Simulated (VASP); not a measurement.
# A VASP study of WSe2 (r2SCAN + rVV10): structure first, properties next, part 3 of 11

Aim: relax WSe2 with r2SCAN + rVV10, compute its properties on that cell and hold them against experiment. The start is a cell from a database of measured crystal structures.

VASP 6.6.1, plane waves and PAW; the level of theory is named at each step.

So far, gap on the k-mesh (eV): step 2 (relaxing cell and atoms (r2SCAN + rVV10)) 1.24.

The database entry behind the starting cell differs from later determinations by our own check (a about 0.2 % long), so it need not match the best structure at ambient conditions.

**4. Density, ELF and potential (r2SCAN + rVV10)**

Level of this step: r2SCAN with rVV10; plane waves and PAW (W, Se) (VASP).

A single point on the relaxed cell gives a clean self-consistent state, with density, ELF and potential written out.

File INCAR:

```
SYSTEM = WSe2
PREC = Accurate
ENCUT = 400
EDIFF = 1E-06
NELM = 100
ISMEAR = 0
SIGMA = 0.05
LREAL = .FALSE.
ALGO = Normal
METAGGA = R2SCAN
LUSE_VDW = .TRUE.
IVDW_NL = 2
BPARAM = 11.95
CPARAM = 0.0093
LASPH = .TRUE.
NBANDS = 24
LORBIT = 11
LWAVE = .FALSE.
LCHARG = .TRUE.
ISIF = 2
LELF = .TRUE.
LVHAR = .TRUE.
```

File POSCAR:

```
WSe2
1.0
    3.2971824212      0.0000000000      0.0000000000
   -1.6485912106      2.8554437377      0.0000000000
    0.0000000000      0.0000000000     13.1592392706
W Se
2 4
Direct
    0.3333333333      0.6666666667      0.2500000000
    0.6666666667      0.3333333333      0.7500000000
    0.3333333333      0.6666666667      0.6234663120
    0.6666666667      0.3333333333      0.1234663120
    0.3333333333      0.6666666667      0.8765336880
    0.6666666667      0.3333333333      0.3765336880
```

File KPOINTS:

```
Automatic mesh
0
Gamma
9 9 2
0 0 0
```

PAW data sets: W and Se (PBE family, release 64).

Run with:

```
mpirun -np 4 vasp_std
```

The log of the run:

```text
[banner, memory and clock lines left out]
running    4 mpi-ranks, on    1 nodes
 distrk:  each k-point on    4 cores,    1 groups
 distr:  one band on    1 cores,    4 groups

 POSCAR found type information on POSCAR W Se
 POSCAR found :  2 types and       6 ions
 [... a notice as in an earlier step ...]

 [... a notice as in an earlier step ...]

 LDA part: xc-table for (None), standard interpolation
 POSCAR, INCAR and KPOINTS ok, starting setup
 FFT: planning ... GRIDC
 FFT: planning ... GRID_SOFT
 FFT: planning ... GRID
 WAVECAR not read
 entering main loop
       N       E                     dE             d eps       ncg     rms          rms(c)
Total rVV10 correction in eV:      0.7225906    50.8315464
DAV:   1     0.424474554634E+02    0.42447E+02   -0.13936E+04  1152   0.110E+03
[... 4 cycles as in an earlier step ...]
Total rVV10 correction in eV:      0.7246450    50.8315459
[... 1 cycle as in an earlier step ...]
Total rVV10 correction in eV:      0.7235316    50.8315459
[... 1 cycle as in an earlier step ...]
Total rVV10 correction in eV:      0.7309531    50.8315459
[... 1 cycle as in an earlier step ...]
Total rVV10 correction in eV:      0.7340476    50.8315459
[... 1 cycle as in an earlier step ...]
Total rVV10 correction in eV:      0.7380599    50.8315459
[... 1 cycle as in an earlier step ...]
Total rVV10 correction in eV:      0.7376811    50.8315459
[... 1 cycle as in an earlier step ...]
Total rVV10 correction in eV:      0.7384050    50.8315459
[... 1 cycle as in an earlier step ...]
Total rVV10 correction in eV:      0.7382195    50.8315459
[... 1 cycle as in an earlier step ...]
Total rVV10 correction in eV:      0.7382351    50.8315459
DAV:  14    -0.163025772979E+03    0.17373E-06   -0.35332E-06  1432   0.118E-02
Total rVV10 correction in eV:      0.7382367    50.8315459
Total rVV10 correction in eV:      0.7382536    50.8315459
   1 F= -.16302577E+03 E0= -.16302577E+03  d E =-.395246E-13
```

The job ended after 64 s (4 MPI ranks of Intel Xeon 6975P-C (Granite Rapids), shared host; peak memory 0.89 GiB).

Parts of OUTCAR (step 4):

```text
 Found     24 irreducible k-points:

   NELECT =      36.0000    total number of electrons

 E-fermi :   5.1340

  Total        0.0490674      0.0490674     -0.0175014      0.0000000      0.0000000      0.0000000
  in kB        0.6345354      0.6345354     -0.2263266      0.0000000      0.0000000      0.0000000
  external PRESSURE =       0.3475814 kB  Pullay stress =       0.0000000 kB

 POSITION                                       TOTAL-FORCE (eV/Angst)
 -----------------------------------------------------------------------------------
     -0.00000      1.90363      3.28981         0.000000      0.000000     -0.000000
      1.64859      0.95181      9.86943         0.000000     -0.000000     -0.000000
     -0.00000      1.90363      8.20434        -0.000000      0.000000      0.000400
      1.64859      0.95181      1.62472         0.000000      0.000000      0.000400
     -0.00000      1.90363     11.53452        -0.000000     -0.000000     -0.000400
      1.64859      0.95181      4.95490        -0.000000     -0.000000     -0.000400
 -----------------------------------------------------------------------------------
    total drift:                               -0.000000      0.000000     -0.000000

[... 19 parts as in an earlier step ...]
```

This step gave:

| Quantity | Value |
| --- | --- |
| SCF cycles | 14 |

Valence electrons inside each PAW sphere by angular momentum. Sphere charges, by row:

```csv
atom,s (e),p (e),d (e),tot (e)
W1,0.514,0.628,4.191,5.333
W2,0.514,0.628,4.191,5.333
Se3,1.473,2.393,0.071,3.937
Se4,1.473,2.393,0.071,3.937
Se5,1.473,2.393,0.071,3.937
Se6,1.473,2.393,0.071,3.937
```

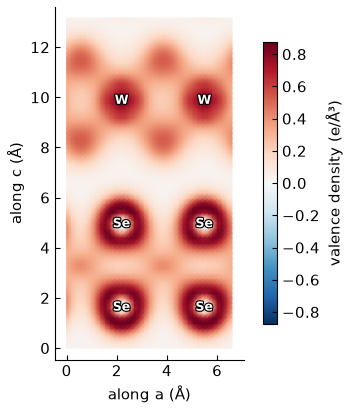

Valence density in the ac plane at fractional y = 0.333, with atoms of W and Se within 0.2 Å of it. It is the smooth field of the valence electrons, not physical close to the nuclei.

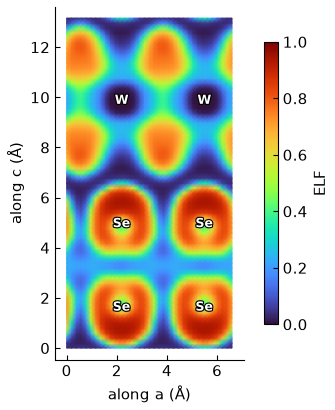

ELF in the ac plane at fractional y = 0.333, with atoms of W and Se within 0.2 Å of it. It is the smooth field of the valence electrons, not physical close to the nuclei.

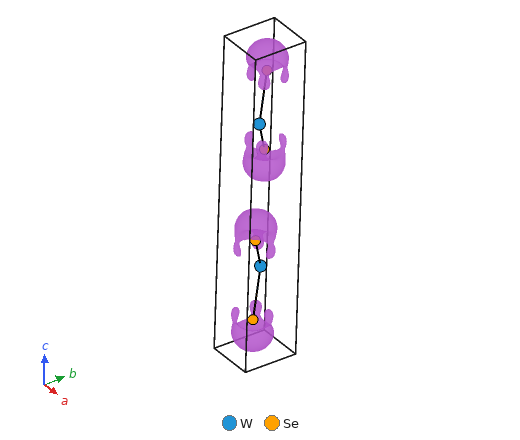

Surface of ELF = 0.85.

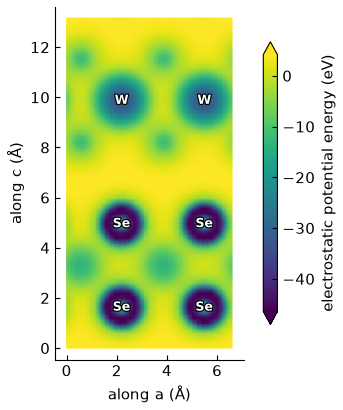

Electrostatic potential energy in the ac plane at fractional y = 0.333, with atoms of W and Se within 0.2 Å of it. With pseudopotentials it is smooth inside the atoms' cores, unlike the true potential.

In this run the pressure is 0.03 GPa, small enough to go on.

**5. Bands along the symmetry lines (r2SCAN + rVV10)**

The mesh alone shows little of the dispersion and can miss band extrema, so KPOINTS_OPT adds a path through the symmetry points after the self-consistent cycle.

Edit INCAR of step 4 so:

```diff
@@ -15,8 +15,6 @@
 LASPH = .TRUE.
-NBANDS = 24
+NBANDS = 34
 LORBIT = 11
 LWAVE = .FALSE.
-LCHARG = .TRUE.
-ISIF = 2
-LELF = .TRUE.
-LVHAR = .TRUE.
+LCHARG = .FALSE.
+KPAR = 4
```

POSCAR is that of step 4.

KPOINTS is that of step 4.

File KPOINTS_OPT:

```
Line mode
16
Line-mode
Reciprocal
  0.00000000   0.00000000   0.00000000 GAMMA
  0.50000000   0.00000000   0.00000000 M

  0.50000000   0.00000000   0.00000000 M
  0.33333333   0.33333333   0.00000000 K

  0.33333333   0.33333333   0.00000000 K
  0.00000000   0.00000000   0.00000000 GAMMA

  0.00000000   0.00000000   0.00000000 GAMMA
  0.00000000   0.00000000   0.50000000 A

  0.00000000   0.00000000   0.50000000 A
  0.50000000   0.00000000   0.50000000 L

  0.50000000   0.00000000   0.50000000 L
  0.33333333   0.33333333   0.50000000 H

  0.33333333   0.33333333   0.50000000 H
  0.00000000   0.00000000   0.50000000 A

  0.50000000   0.00000000   0.50000000 L
  0.50000000   0.00000000   0.00000000 M

  0.33333333   0.33333333   0.00000000 K
  0.33333333   0.33333333   0.50000000 H
```

Run with:

```
mpirun -np 4 vasp_std
```

The log of the run:

```text
[... set-up lines as in an earlier step ...]
 entering main loop
       N       E                     dE             d eps       ncg     rms          rms(c)
Total rVV10 correction in eV:      0.7225906    50.8315464
Total rVV10 correction in eV:      0.7225906    50.8315464
Total rVV10 correction in eV:      0.7225906    50.8315464
Total rVV10 correction in eV:      0.7225906    50.8315464
DAV:   1     0.227967959898E+02    0.22797E+02   -0.13274E+04  1632   0.771E+02
DAV:   2    -0.156777173982E+03   -0.17957E+03   -0.16847E+03  2058   0.190E+02
DAV:   3    -0.168158505214E+03   -0.11381E+02   -0.11230E+02  2070   0.476E+01
DAV:   4    -0.168268759049E+03   -0.11025E+00   -0.11009E+00  2052   0.516E+00
DAV:   5    -0.168269616265E+03   -0.85722E-03   -0.85692E-03  2094   0.447E-01    0.290E+01
Total rVV10 correction in eV:      0.7246539    50.8315459
Total rVV10 correction in eV:      0.7246539    50.8315459
Total rVV10 correction in eV:      0.7246539    50.8315459
Total rVV10 correction in eV:      0.7246539    50.8315459
DAV:   6    -0.163305233241E+03    0.49644E+01   -0.43086E+00  2106   0.113E+01    0.118E+01
Total rVV10 correction in eV:      0.7235657    50.8315459
Total rVV10 correction in eV:      0.7235657    50.8315459
Total rVV10 correction in eV:      0.7235657    50.8315459
Total rVV10 correction in eV:      0.7235657    50.8315459
DAV:   7    -0.163202570173E+03    0.10266E+00   -0.19621E+00  1922   0.898E+00    0.920E+00
Total rVV10 correction in eV:      0.7310870    50.8315459
Total rVV10 correction in eV:      0.7310870    50.8315459
Total rVV10 correction in eV:      0.7310870    50.8315459
Total rVV10 correction in eV:      0.7310870    50.8315459
DAV:   8    -0.163019242781E+03    0.18333E+00   -0.35330E-01  2126   0.383E+00    0.912E-01
Total rVV10 correction in eV:      0.7339838    50.8315459
Total rVV10 correction in eV:      0.7339838    50.8315459
Total rVV10 correction in eV:      0.7339838    50.8315459
Total rVV10 correction in eV:      0.7339838    50.8315459
DAV:   9    -0.163024124764E+03   -0.48820E-02   -0.49613E-02  1780   0.119E+00    0.121E+00
Total rVV10 correction in eV:      0.7378583    50.8315459
Total rVV10 correction in eV:      0.7378583    50.8315459
Total rVV10 correction in eV:      0.7378583    50.8315459
Total rVV10 correction in eV:      0.7378583    50.8315459
DAV:  10    -0.163025791230E+03   -0.16665E-02   -0.88970E-03  2026   0.388E-01    0.226E-01
Total rVV10 correction in eV:      0.7378664    50.8315459
Total rVV10 correction in eV:      0.7378664    50.8315459
Total rVV10 correction in eV:      0.7378664    50.8315459
Total rVV10 correction in eV:      0.7378664    50.8315459
DAV:  11    -0.163025793662E+03   -0.24324E-05   -0.31419E-04  1944   0.974E-02    0.262E-01
Total rVV10 correction in eV:      0.7385691    50.8315459
Total rVV10 correction in eV:      0.7385691    50.8315459
Total rVV10 correction in eV:      0.7385691    50.8315459
Total rVV10 correction in eV:      0.7385691    50.8315459
DAV:  12    -0.163025763722E+03    0.29940E-04   -0.13707E-04  2052   0.723E-02    0.591E-02
Total rVV10 correction in eV:      0.7382117    50.8315459
Total rVV10 correction in eV:      0.7382117    50.8315459
Total rVV10 correction in eV:      0.7382117    50.8315459
Total rVV10 correction in eV:      0.7382117    50.8315459
DAV:  13    -0.163025773327E+03   -0.96051E-05   -0.32791E-05  1832   0.300E-02    0.475E-02
Total rVV10 correction in eV:      0.7382428    50.8315459
Total rVV10 correction in eV:      0.7382428    50.8315459
Total rVV10 correction in eV:      0.7382428    50.8315459
Total rVV10 correction in eV:      0.7382428    50.8315459
DAV:  14    -0.163025772916E+03    0.41189E-06   -0.32494E-06  1864   0.886E-03
Total rVV10 correction in eV:      0.7382308    50.8315459
Total rVV10 correction in eV:      0.7382308    50.8315459
Total rVV10 correction in eV:      0.7382308    50.8315459
Total rVV10 correction in eV:      0.7382308    50.8315459
Total rVV10 correction in eV:      0.7382486    50.8315459
Total rVV10 correction in eV:      0.7382486    50.8315459
Total rVV10 correction in eV:      0.7382486    50.8315459
Total rVV10 correction in eV:      0.7382486    50.8315459
   1 F= -.16302577E+03 E0= -.16302577E+03  d E =-.527712E-16
 Start KPOINTS_OPT (optional k-point list driver)
k-point batch [1-24\144]
       N       E                     dE             ncg
DAV:   1     0.383241627268E+04   -0.13460E+05     1632
DAV:   2    -0.507516815339E+03   -0.43399E+04     2066
DAV:   3    -0.777228048806E+03   -0.26971E+03     1960
DAV:   4    -0.779835141921E+03   -0.26071E+01     2008
DAV:   5    -0.779855472629E+03   -0.20331E-01     1984
DAV:   6    -0.779855749794E+03   -0.27716E-03     2110
DAV:   7    -0.779855754131E+03   -0.43373E-05     1746
DAV:   8    -0.779855754317E+03   -0.18648E-06     1450
[...]
k-point batch [121-144\144]
       N       E                     dE             ncg
DAV:   1     0.334643100975E+04   -0.26320E+05     1632
DAV:   2    -0.722346772452E+03   -0.40688E+04     1994
DAV:   3    -0.968185367151E+03   -0.24584E+03     1990
DAV:   4    -0.970318425471E+03   -0.21331E+01     1950
DAV:   5    -0.970334340313E+03   -0.15915E-01     1952
DAV:   6    -0.970334549082E+03   -0.20877E-03     2062
DAV:   7    -0.970334550966E+03   -0.18838E-05     1638
DAV:   8    -0.970334551148E+03   -0.18144E-06     1366
```

It took 4 min on 4 MPI ranks; peak memory 1.8 GiB; 16 min of CPU time.

From OUTCAR (step 5):

```text
   k-points           NKPTS =     24   k-points in BZ     NKDIM =     24   number of bands    NBANDS=     34

   NELECT =      36.0000    total number of electrons

 E-fermi :   5.1668

 k-point     1 :       0.0000    0.0000    0.0000
  band No.  band energies     occupation
    ...
     14       3.2585      2.00000
     15       3.2585      2.00000
     16       3.6364      2.00000
     17       3.8401      2.00000
     18       4.8984      2.00000
     19       7.6865      0.00000
     20       7.6865      0.00000
     21       7.7293      0.00000
     22       7.7293      0.00000
     23       7.7961      0.00000
    ...

  Total        0.0481792      0.0481792     -0.0186105      0.0000000     -0.0000000      0.0000000
  in kB        0.6230503      0.6230503     -0.2406697      0.0000000     -0.0000000      0.0000000
  external PRESSURE =       0.3351436 kB  Pullay stress =       0.0000000 kB

 POSITION                                       TOTAL-FORCE (eV/Angst)
 -----------------------------------------------------------------------------------
     -0.00000      1.90363      3.28981        -0.000000      0.000000     -0.000000
      1.64859      0.95181      9.86943         0.000000     -0.000000     -0.000000
     -0.00000      1.90363      8.20434         0.000000     -0.000000      0.000902
      1.64859      0.95181      1.62472         0.000000      0.000000      0.000902
     -0.00000      1.90363     11.53452        -0.000000     -0.000000     -0.000902
      1.64859      0.95181      4.95490         0.000000      0.000000     -0.000902
 -----------------------------------------------------------------------------------
    total drift:                               -0.000000      0.000000     -0.000000

  FREE ENERGIE OF THE ION-ELECTRON SYSTEM (eV)
  ---------------------------------------------------
  free  energy   TOTEN  =      -163.0257729155 eV

  energy  without entropy=     -163.0257729155  energy(sigma->0) =     -163.02577292

[... 8 parts as in an earlier step ...]

[... 8 further parts left out ...]
```

Spin-orbit coupling is off here; with elements this heavy it splits and shifts levels by tenths of an eV or more.

This step gave:

```
bands                             : 34
Fermi energy                      : 5.167 eV
pressure                          : 0.03351 GPa
least gap on mesh and path        : 1.126 eV
least direct gap on mesh and path : 1.614 eV
conduction bottom at k            : 0.1778, 0.1778, 0
```

The electronic bands at the labelled points (eV, zero at the valence-band top; v1 is the highest filled band, c1 the lowest empty one):

```csv
point,v4,v3,v2,v1,c1,c2,c3,c4
Γ,-1.64,-1.26,-1.06,0.00,2.79,2.79,2.83,2.83
M,-1.46,-1.45,-1.32,-1.26,2.19,2.23,2.44,2.72
K,-2.70,-2.70,-0.44,-0.23,1.38,1.38,2.14,3.24
Γ,-1.64,-1.26,-1.06,0.00,2.79,2.79,2.83,2.83
A,-1.66,-1.66,-0.24,-0.24,2.80,2.80,2.80,2.80
L,-1.37,-1.37,-1.36,-1.36,2.21,2.21,2.60,2.60
H,-2.83,-2.83,-0.35,-0.35,1.38,1.38,2.62,2.62
A,-1.66,-1.66,-0.24,-0.24,2.80,2.80,2.80,2.80
jump to L,-1.37,-1.37,-1.36,-1.36,2.21,2.21,2.60,2.60
M,-1.46,-1.45,-1.32,-1.26,2.19,2.23,2.44,2.72
jump to K,-2.70,-2.70,-0.44,-0.23,1.38,1.38,2.14,3.24
H,-2.83,-2.83,-0.35,-0.35,1.38,1.38,2.62,2.62
```

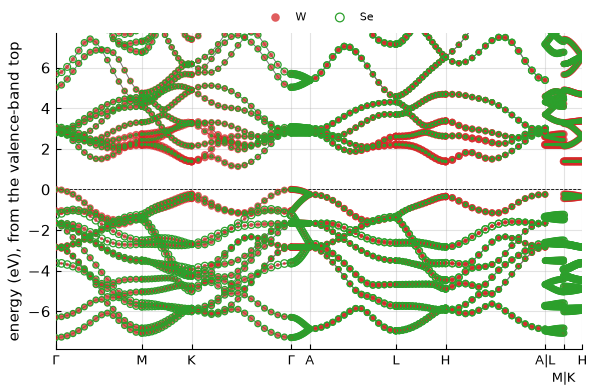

Electronic bands along the path; dots are coloured as in the legend, and their area grows with the weight.

The path lowers the gap by 0.11 eV against the mesh alone, so a band edge lies off the mesh.

(Continued in part 4 of 11.)

[Lines on the potential files, build, host, timing and source positions are cut from VASP's logs without a mark.]

[Logs are printed without paths, hosts, clocks, repeated set-up lines and the standing remarks that a program may print on its own settings, such as how far it seeks lower states.]

[Hosts, paths, dates, database ids (printed as entryN), source tags and the programs' standing remarks are cut or masked in the printed files.]

[A measured line is paired with the nearest computed mode of its activity, which favours agreement.]

[In band tables of VASP the shares of atoms and orbitals are scaled to a sum of 1 inside the atoms' spheres.]
